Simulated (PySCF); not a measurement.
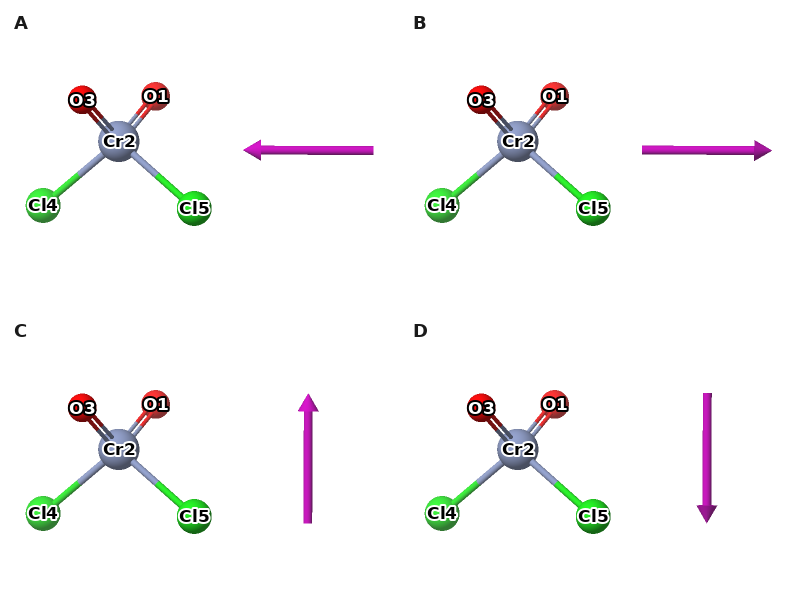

The same molecule four times, each with an arrow. Charge 0, singlet. The computed structure is the end point of a GFN2-xTB optimisation. No frequency run is at hand to confirm it as a minimum. Method: CAM-B3LYP/def2-SVPD, gas phase (PySCF 2.14.0).

### Which arrow points along the dipole moment, from the negative to the positive end?

D. The dipole moment is 0.90 D; it points from the side of O1, O3 to the side of Cl4, Cl5 (the outermost atoms at the two ends).

The geometry is semi-empirical. Around Cr such bond lengths and angles can be off by a tenth of an ångström or more and by several degrees, and values that hang on the shape move with them.

Timing: the TDDFT CAM-B3LYP/def2-SVPD run behind this (5 atoms in its input) took 16 s on one thread (processor not recorded).
